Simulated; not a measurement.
**VInS3 in P4/mbm, a phase reached by a soft mode: a soft mode frozen in**

Which phase does VInS3 in P4/mbm, a phase reached by a soft mode fall into along its unstable mode, and how much energy does it gain?

Program: an electronic-structure code. Level of theory: DFT PBEsol, scalar-relativistic, plane waves, PAW; PAW set soft_1. Results are calculated unless marked as measured.

The structure was built from a prototype and need not be the compound's stable phase.

### 1. The starting structure

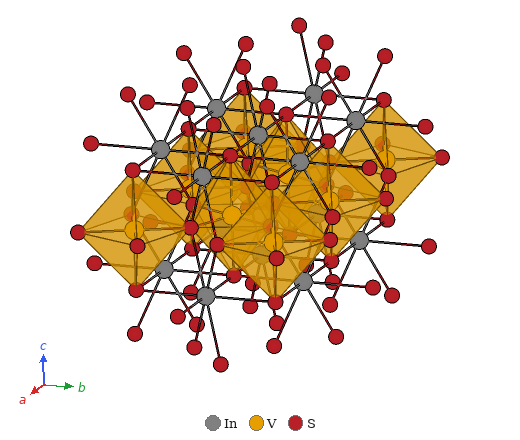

The starting structure, seen slightly off an axis (indium grey, vanadium orange, sulfur red). 2×1×1 cells are drawn. Some periodic images of atoms are drawn too.

### 2. Zone-centre response

This phase was reached earlier by freezing in an unstable mode of a structure of higher symmetry and relaxing. Its zone-centre modes can show that it is still unstable.

input.yaml

```yaml
crystal:
  lattice:
    - [5.9955298669, 0.0, 0.0]
    - [0.0, 5.9955298669, 0.0]
    - [0.0, 0.0, 4.991271198]
  atoms:
    - { symbol: In, position: [0.5, 0.0, 0.0] }
    - { symbol: In, position: [0.0, 0.5, 0.0] }
    - { symbol: V, position: [0.0, 0.0, 0.5] }
    - { symbol: V, position: [0.5, 0.5, 0.5] }
    - { symbol: S, position: [0.1586830546, 0.6586830546, 0.5] }
    - { symbol: S, position: [0.8413169454, 0.3413169454, 0.5] }
    - { symbol: S, position: [0.3413169454, 0.1586830546, 0.5] }
    - { symbol: S, position: [0.6586830546, 0.8413169454, 0.5] }
    - { symbol: S, position: [0.0, 0.0, 0.0] }
    - { symbol: S, position: [0.5, 0.5, 0.0] }
kpoints:
  mp_grid: { grid: [6, 6, 8] }
hamiltonian:
  xc: pbesol
  pseudopotentials: { kind: paw, paw: { folder: soft_1 }, xc_functional: pbe }
scf:
  occupations: { method: methfessel_paxton, width: 0.2 }
output:
  eigenvalues: true
phonons:
  method: dfpt
```

Launch:

```bash
> dft run input.yaml --threads 4 --pin off --max-ram 16384MiB --backend cpu --events-out ev --progress --plain --runs-dir out
```

Numbers of over 12 decimals in the logs are rounded to 6 here.

Output:

```text
zone centre: on kpoints.mp_grid the ground state, and the responses unless they are solved on pairs of k-points, stand on 100 of the mesh's 288 k-points, reduced under 2 symmetry operations, with k and −k counted as one. Each operation leaves every solved displacement unchanged or reverses it
Engine: dft, aarch64-unknown-linux-gnu
Pseudopotentials: kind: paw
Pseudopotential: In, paw, valence charge 13, recommended cutoff 420 eV (normal), soft_1/In.paw
Pseudopotential: V, paw, valence charge 13, recommended cutoff 420 eV (normal), soft_1/V.paw
Pseudopotential: S, paw, valence charge 6, recommended cutoff 420 eV (normal), soft_1/S.paw
Functional definition: PBEsol
  exchange = pbesol_x
  correlation = pbesol_c
Crystal: 10 atoms, lattice volume = 179.418 Å³
Basis set: ecut = 420 eV, 3477 PW (Γ), exchange–correlation on 96×96×72 points (8 copies of the dense FFT grid, shifted against one another)
Bands: 54, of which v1, the nominal top of the filled ones, is band 44 counted from 1 (43 counted from 0)
Symmetry: 16 space group operations
k-points: 100 of 288 (irreducible under 2 space group operations, time reversal used)
Non-local potential: In, projectors of the file, l = 0: 2, l = 1: 2, l = 2: 2, l = 3: 1
Non-local potential: V, projectors of the file, l = 0: 3, l = 1: 2, l = 2: 3, l = 3: 1
Non-local potential: S, projectors of the file, l = 0: 2, l = 1: 2, l = 2: 1
PAW form: soft (Blöchl's): semilocal exchange-correlation on the pseudo side does not see the compensation charge
PAW frozen core: In, regenerated for the run's functional, and the local potential with it (the file was generated under x = pbe(κ = 0.804, μ = 0.219515), c = pbe(β = 0.066725))
PAW frozen core: V, regenerated for the run's functional, and the local potential with it (the file was generated under x = pbe(κ = 0.804, μ = 0.219515), c = pbe(β = 0.066725))
PAW frozen core: S, regenerated for the run's functional, and the local potential with it (the file was generated under x = pbe(κ = 0.804, μ = 0.219515), c = pbe(β = 0.066725))
PAW one-centre angular grid: In, 590 points (default); XC on 64 Gauss nodes
PAW one-centre angular grid: V, 590 points (default); XC on 64 Gauss nodes
PAW one-centre angular grid: S, 110 points (default); XC on 64 Gauss nodes
Initial density: superposition of atomic densities (chi_scale 0.1, normalization cell, long waves kept (reshape's long-wave potential 0.01 eV rms))
Initial wavefunctions: pseudopotential atomic-orbital guess
Functional: x = pbesol(κ = 0.804, μ = 0.123457), c = pbesol(β = 0.046)
SCF iter   1: F=—  HF=-22141.127013 eV  |F-HF|=—  |Δ(HF+E_count)|=         —  Δρ=1.40e-1  dr2=6.34e1  ethr=3.10e-3  ⟨swp⟩=7.4  Hψ=22594  notcnv=0
preconditioner: auto → Kerker (q_TF=auto, 2.423 Å⁻¹)  [metal: Δε(μ)=0.010 eV  Ē_g=8.983 eV  σ=0.200 eV  W_gap=0.04  n_scr=38 (ndim 8)  ℏωp=23.5 eV  f_vac=0.000  D(μ)=7.22/eV (n_scr^D=64)]
SCF iter   2: F=—  HF=-22137.927646 eV  |F-HF|=—  |Δ(HF+E_count)|=    3.20e0  S|Δr|=    0.00e0  Δρ=7.06e-2  dr2=1.84e1  ethr=3.10e-3  ⟨swp⟩=2.8  Hψ=7600  notcnv=0  defer=171
SCF iter   3: F=—  HF=-22136.424111 eV  |F-HF|=—  |Δ(HF+E_count)|=    1.50e0  S|Δr|=    0.00e0  Δρ=9.00e-3  dr2=2.82e-1  ethr=3.10e-3  ⟨swp⟩=2.7  Hψ=8338  notcnv=0  defer=168
SCF iter   4: F=—  HF=-22136.412671 eV  |F-HF|=—  |Δ(HF+E_count)|=   1.14e-2  S|Δr|=    0.00e0  Δρ=3.13e-3  dr2=1.73e-2  ethr=3.20e-4  ⟨swp⟩=1.6  Hψ=6472  notcnv=0  defer=138
SCF iter   5: F=—  HF=-22136.411635 eV  |F-HF|=—  |Δ(HF+E_count)|=   1.04e-3  S|Δr|=    0.00e0  Δρ=8.02e-4  dr2=2.25e-3  ethr=1.96e-5  ⟨swp⟩=2.2  Hψ=7448  notcnv=0  defer=138
SCF iter   6: F=—  HF=-22136.411296 eV  |F-HF|=—  |Δ(HF+E_count)|=   3.39e-4  S|Δr|=    0.00e0  Δρ=2.65e-4  dr2=2.64e-4  ethr=2.56e-6  ⟨swp⟩=2.5  Hψ=8679  notcnv=0  defer=138
SCF iter   7: F=—  HF=-22136.411230 eV  |F-HF|=—  |Δ(HF+E_count)|=   6.58e-5  S|Δr|=    0.00e0  Δρ=7.54e-5  dr2=1.58e-5  ethr=3.00e-7  ⟨swp⟩=2.6  Hψ=9677  notcnv=0  defer=138
SCF iter   8: F=—  HF=-22136.411227 eV  |F-HF|=—  |Δ(HF+E_count)|=   2.94e-6  S|Δr|=    0.00e0  Δρ=2.42e-5  dr2=1.67e-6  ethr=1.80e-8  ⟨swp⟩=2.1  Hψ=8438  notcnv=0  defer=138
SCF iter   9: F=—  HF=-22136.411217 eV  |F-HF|=—  |Δ(HF+E_count)|=   1.03e-5  S|Δr|=    0.00e0  Δρ=9.19e-6  dr2=1.51e-7  ethr=1.90e-9  ⟨swp⟩=2.0  Hψ=8887  notcnv=0  defer=138
SCF iter  10: F=—  HF=-22136.411217 eV  |F-HF|=—  |Δ(HF+E_count)|=   1.66e-8  S|Δr|=    0.00e0  Δρ=2.06e-6  dr2=9.60e-9  ethr=1.71e-10  ⟨swp⟩=2.0  Hψ=8846  notcnv=0  defer=138
SCF iter  11: F=—  HF=-22136.411217 eV  |F-HF|=—  |Δ(HF+E_count)|=  8.48e-10  S|Δr|=    0.00e0  Δρ=4.66e-7  dr2=5.38e-10  ethr=1.09e-11  ⟨swp⟩=2.6  Hψ=9577  notcnv=0  defer=138
SCF iter  12: F=—  HF=-22136.411217 eV  |F-HF|=—  |Δ(HF+E_count)|=  7.28e-12  S|Δr|=    0.00e0  Δρ=1.38e-7  dr2=3.55e-11  ethr=1.00e-12  ⟨swp⟩=1.4  Hψ=6010  notcnv=0  defer=138
SCF iter  13: F=-22136.411217 eV  HF=-22136.411217 eV  |F-HF|=0.00e0  |Δ(HF+E_count)|=  7.28e-12  S|Δr|=    0.00e0  Δρ=2.75e-8  dr2=1.52e-12  ethr=1.00e-12  ⟨swp⟩=12.6  Hψ=29528  notcnv=0
SCF 1 converged in 13 iterations: F = -22136.411217 eV  dr2 = 1.52e-12
  greatest PAW one-centre occupation: 1.000 electrons in one spin orbital (limit 2), on the V atom at site 3 (counted from 0), in its partial waves of l = 0
DFPT response loops at Γ: preconditioner auto → Kerker (q_TF=auto, 2.423 Å⁻¹) (partly filled bands, converged f_vac=0.000); β = 1.00, the filter's whole step (`scf.mixing.beta` (0.50) is not read by the response loops under this deck's `scf.mixing.preconditioner`; to damp them name `kerker` or `kerker_dos`, under which they read `scf.mixing.beta`, and type it under 1.00, their step now; both keys bind the ground state too); Broyden in place of MSR1
SCF converged after 13 iterations
Stability not checked: this state was not tested for a lower state beside it, because cold or Methfessel-Paxton smearing, or corrected tetrahedra, fill the levels in a way that the test cannot read (fill_not_monotonic; see scf.lower_state_search)
Free energy (F): -22136.411217 eV
Harris-Foulkes:  -22136.411217 eV  (|F-HF|=0.00e0)
Internal energy: -22136.423248 eV  (E = F + TS)
E sigma→0 (E₀):  -22136.414225 eV
Entropy (-TS):   0.012031 eV (1.203 meV/atom)
Fermi energy:    10.016329 eV
--- Per-component energies (eV) ---
  E_band       = -411.631061
  E_kinetic    = 1660.853205
  E_local      = -5551.485748  (includes V_loc(G=0)·N_el)
  E_nonlocal   = 1031.338455
  E_hartree    = 2222.101972
  E_xc         = -1042.799824
  E_vxc        = -968.530506  (∫ρ·V_xc dr)
  E_paw        = -14022.550162  (= ΣΔE_a)
  E_vpaw       = -1028.012748  (= ΣTr[D̂ρ^β])
  E_aug_tail   = 0.002273  (compensation charges beyond the density's cutoff)
  E_ewald      = -6435.026281
  E_core_change = 1.142862  (= ΣΔE_core)
  E_smearing   = 0.012031  (= −TS)
  E_closure    = -0.000000  (closes the sum)
  Σ components = -22136.411217   (vs F -22136.411217, Δ=0.00e0)
--- Band table (eV; the first three rows and the last of 100) ---
  k-point 0: bands = [... 40 lower, 8.0862, 8.5125, 9.3699, 9.3699, 9.6284, 10.0490, 10.3267, 10.3267, ... 6 higher]
  k-point 1: bands = [... 40 lower, 8.3447, 8.6971, 9.6297, 9.6379, 9.6379, 10.0488, 10.3421, 10.3421, ... 6 higher]
  k-point 2: bands = [... 40 lower, 9.2168, 9.2604, 9.6328, 10.0481, 10.0928, 10.0928, 10.3816, 10.3816, ... 6 higher]
  k-point 99: bands = [... 40 lower, 8.6942, 8.6942, 9.7848, 9.7848, 10.7346, 10.7346, 10.9823, 10.9823, ... 6 higher]
--- Phonons (Γ-DFPT): 8 representative perturbations + reference, on 100 of 288 k-points (Σ response iterations 26) ---
  k mesh reduced under 2 symmetry operations, with k and −k counted as one. Each operation leaves every solved displacement unchanged or reverses it
  ASR residual: 6.905e-5 → 0.000e0 eV/Å²; symmetrization residual: 1.742e-5 eV/Å²
  ASR residual per site (eV/Å²): 2.89e-5 2.89e-5 3.57e-5 3.57e-5 3.25e-5 3.25e-5 3.25e-5 3.25e-5 6.91e-5 6.91e-5
  Γ frequencies (cm⁻¹): -135.37 -1.35 -1.35 0.00 0.00 0.00 33.64 44.92 44.92 69.47 103.82 103.82 113.77 127.97 127.97 150.75 150.75 168.74 206.82 216.62 216.62 228.52 276.85 282.29 286.92 286.92 338.43 338.43 361.62 433.43
  non-analytic LO–TO correction: not included (Born effective charges unavailable; polar crystals: no LO–TO splitting at Γ)
```

Elapsed: 5.8 min, on 4 threads of Arm Neoverse V1, shared host; peak memory 3.2 GiB.

This run has no spin polarisation, although V can carry a moment.

Numbers from this step:

| Property | Result |
| --- | --- |
| volume per atom | 17.94 Å³ |
| gap on the k-mesh | 0 eV |
| sum-rule residual before enforcement | 6.91e-5 eV/Å² |
| point group | 4/mmm |
| highest optical mode at the zone centre (no LO-TO term) | 433.4 cm⁻¹ |
| lowest optical zone-centre mode | -135.4 cm⁻¹ |

Patterns of degenerate modes are one choice out of their space. The modes at Γ (shares of kinetic energy by element, %) (negative means imaginary):

```
mode  frequency (cm⁻¹)  symmetry  In %  V %  S %
   1            -135.4       A1u     0   76   24
   2              -1.4        Eu    76    7   17
   3              -1.4        Eu    76    7   17
   4               0.0  acoustic    44   19   37
   5               0.0  acoustic    44   19   37
   6               0.0  acoustic    44   19   37
   7              33.6       A2u     1   62   37
   8              44.9        Eu    68    3   29
   9              44.9        Eu    68    3   29
  10              69.5       B1u    89    0   11
  11             103.8        Eu     4    6   91
  12             103.8        Eu     4    6   91
  13             113.8       A2u    52   12   37
  14             128.0        Eu     7   11   82
  15             128.0        Eu     7   11   82
  16             150.8        Eg     0    0  100
  17             150.8        Eg     0    0  100
  18             168.7       A1u     0   24   76
  19             206.8       B1u    11    0   89
  20             216.6        Eu     0   27   73
  21             216.6        Eu     0   27   73
  22             228.5       A1g     0    0  100
  23             276.9       A2u     3    7   90
  24             282.3       B2g     0    0  100
  25             286.9        Eu     1   90    9
  26             286.9        Eu     1   90    9
  27             338.4        Eu     0   37   63
  28             338.4        Eu     0   37   63
  29             361.6       B1g     0    0  100
  30             433.4       A2g     0    0  100
```

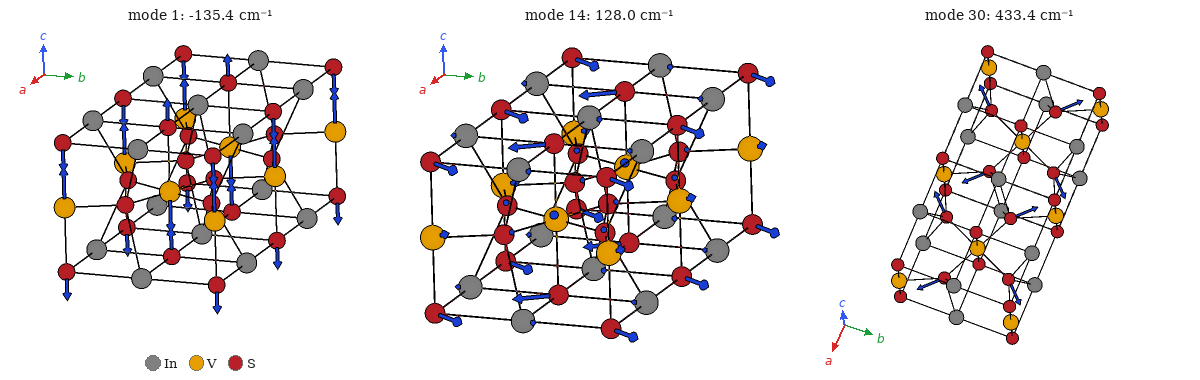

Displacement patterns of modes 1, 14 and 30 at Γ; arrows are exaggerated. 2×1×1 cells are drawn. Some periodic images of atoms are drawn too.

Before it was imposed, the acoustic sum rule was missed by 6.9e-5 eV/Å². Small misses are needed for a sound result but don't prove that mesh and cutoff are converged. The lowest optical mode is imaginary, 135.4i cm⁻¹, so the energy falls along it.

### 3. The mode frozen in, largest atomic shift 0 Å

The mode followed lies at Γ with frequency 135.4i cm⁻¹, the softest among the wavevectors solved. At small amplitude the distorted cell has space group no. 90 by a symmetry search on the positions. The undistorted cell that holds it gives the zero of energy on the same k mesh.

Changes to input.yaml since step 2:

```diff
@@ -24,4 +24,4 @@
 output:
+  forces: true
+  stress: true
   eigenvalues: true
-phonons:
-  method: dfpt
```

Output:

```text
[...]
Crystal: 10 atoms, lattice volume = 179.418 Å³
Basis set: ecut = 420 eV, 3477 PW (Γ), exchange–correlation on 90×90×72 points (8 copies of the dense FFT grid, shifted against one another)
Bands: 54, of which v1, the nominal top of the filled ones, is band 44 counted from 1 (43 counted from 0)
Symmetry: 16 space group operations
[...]
k-points: 50 of 288
[...]
k-point 0: bands = [... 40 lower, 8.0862, 8.5126, 9.3698, 9.3698, 9.6284, 10.0491, 10.3267, 10.3267, ... 6 higher]
  k-point 1: bands = [... 40 lower, 8.3447, 8.6972, 9.6297, 9.6379, 9.6379, 10.0489, 10.3421, 10.3421, ... 6 higher]
  k-point 2: bands = [... 40 lower, 9.2168, 9.2604, 9.6328, 10.0481, 10.0928, 10.0928, 10.3816, 10.3816, ... 6 higher]
  k-point 49: bands = [... 40 lower, 8.6942, 8.6942, 9.7848, 9.7848, 10.7346, 10.7346, 10.9823, 10.9823, ... 6 higher]
[key lines of the parts left out:]
SCF converged after 10 iterations
Free energy (F): -22136.411217 eV
Fermi energy:    10.016334 eV
P = ⅓ Tr σ = 0.0014 GPa (0.014 kbar)
```

Wall time 9.5 s (4 threads); peak memory 0.76 GiB; 37 s of CPU time.

Numbers from this step:

```yaml
pressure: 0.001401 GPa
energy_from_the_undistorted_cell: 0 meV/atom
```

The run ends at a pressure of 0.00 GPa, with forces up to 1.9e-4 eV/Å.

### 4. The mode frozen in, largest atomic shift 0.14 Å

The atoms are moved along the unstable eigenvector, the largest shift by 0.14 Å, with the cell fixed.

input.yaml, the sections that differ from step 3:

```yaml
crystal:
  lattice:
    - [5.9955298669, 0.0, 0.0]
    - [0.0, 5.9955298669, 0.0]
    - [0.0, 0.0, 4.991271198]
  atoms:
    - { symbol: In, position: [0.5, 0.0, 0.0] }
    - { symbol: In, position: [0.0, 0.5, 0.0] }
    - { symbol: V, position: [0.0, 0.0, 0.5280489668] }
    - { symbol: V, position: [0.5, 0.5, 0.4719510332] }
    - { symbol: S, position: [0.1586830546, 0.6586830546, 0.5] }
    - { symbol: S, position: [0.8413169454, 0.3413169454, 0.5] }
    - { symbol: S, position: [0.3413169454, 0.1586830546, 0.5] }
    - { symbol: S, position: [0.6586830546, 0.8413169454, 0.5] }
    - { symbol: S, position: [0.0, 0.0, -0.0196389348] }
    - { symbol: S, position: [0.5, 0.5, 0.0196389348] }
# kpoints, hamiltonian, scf, output: as in step 3
```

Output:

```text
[...]
Crystal: 10 atoms, lattice volume = 179.418 Å³
Basis set: ecut = 420 eV, 3477 PW (Γ), exchange–correlation on 90×90×72 points (8 copies of the dense FFT grid, shifted against one another)
Bands: 54, of which v1, the nominal top of the filled ones, is band 44 counted from 1 (43 counted from 0)
Symmetry: 8 space group operations
[...]
k-points: 50 of 288 (time reversal used)
[...]
k-point 0: bands = [... 40 lower, 8.0955, 8.2935, 9.4716, 9.4716, 9.6413, 10.0649, 10.3437, 10.3437, ... 6 higher]
  k-point 1: bands = [... 40 lower, 8.3728, 8.5856, 9.6448, 9.6990, 9.7058, 10.0656, 10.3517, 10.3712, ... 6 higher]
  k-point 2: bands = [... 40 lower, 9.1944, 9.2212, 9.6727, 10.0710, 10.1072, 10.1121, 10.4121, 10.4303, ... 6 higher]
  k-point 49: bands = [... 40 lower, 8.7168, 8.7168, 9.7647, 9.7647, 10.8260, 10.8260, 10.9681, 10.9681, ... 6 higher]
[key lines of the parts left out:]
SCF converged after 9 iterations
Free energy (F): -22136.446302 eV
Fermi energy:    9.984069 eV
P = ⅓ Tr σ = 1.6392 GPa (16.392 kbar)
```

The job ended after 13 s (4 threads; peak memory 0.71 GiB).

Numbers from this step:

```yaml
pressure: 1.639 GPa
energy_from_the_undistorted_cell: -3.451 meV/atom
```

The energy, extrapolated to zero smearing, is -3.45 meV/atom against the undistorted cell.

The run ends at a pressure of 1.64 GPa, with forces up to 0.16 eV/Å.

### 5. Energy along the mode, all amplitudes (two of the runs are shown above)

An imaginary frequency means negative curvature, so the energy should fall and then rise again as anharmonic terms take over.

Numbers from this step:

| Property | Result |
| --- | --- |
| depth at the lowest point sampled | 3.451 meV/atom |
| largest atomic shift at that point | 0.14 Å |

The energy from the parent by largest atomic shift:

```
largest atomic shift (Å)  energy from the parent (meV/atom)
                  0.0000                                  0
                  0.0400                             -0.677
                  0.0800                              -2.23
                  0.1400                              -3.45
                  0.2200                               8.56
```

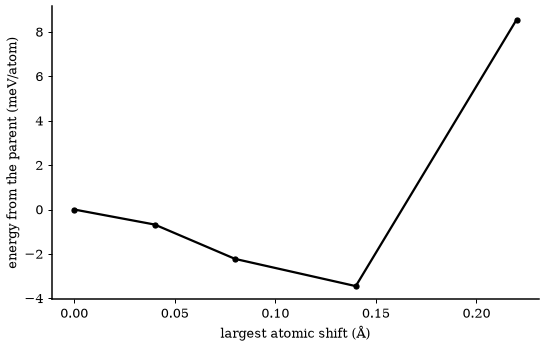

Energy from the parent, plotted against largest atomic shift.

Displacement at unit largest shift by atom:

```
atom  x (Å)  y (Å)  z (Å)  size
 In1   0.00   0.00   0.00  0.00
 In2   0.00   0.00   0.00  0.00
  V3   0.00   0.00   1.00  1.00
  V4   0.00   0.00  -1.00  1.00
  S5   0.00   0.00   0.00  0.00
  S6   0.00   0.00   0.00  0.00
  S7   0.00   0.00   0.00  0.00
  S8   0.00   0.00   0.00  0.00
  S9   0.00   0.00  -0.70  0.70
 S10   0.00   0.00   0.70  0.70
```

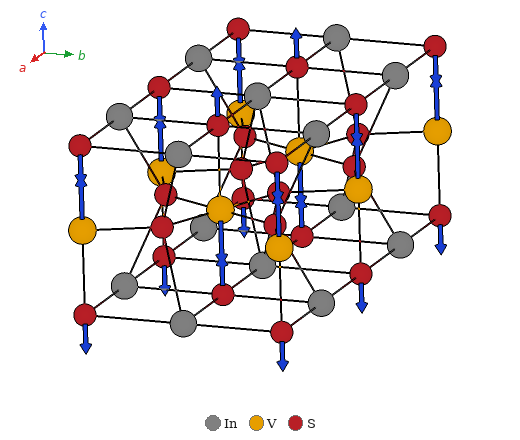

Displacement at unit largest shift as arrows, the longest 1 Å. 2×1×1 cells are drawn. Some periodic images of atoms are drawn too.

The lowest of the steps tried is at 0.14 Å, 3.45 meV/atom below the parent; the bottom of the well need not coincide with a step.

[end of part 1 of 3]

[Logs are printed without paths, hosts, clocks, repeated set-up lines and the standing remarks that a program may print on its own settings, such as how far it seeks lower states.]

[Hosts, paths, dates, database ids (printed as entryN), source tags and the programs' standing remarks are cut or masked in the printed files.]
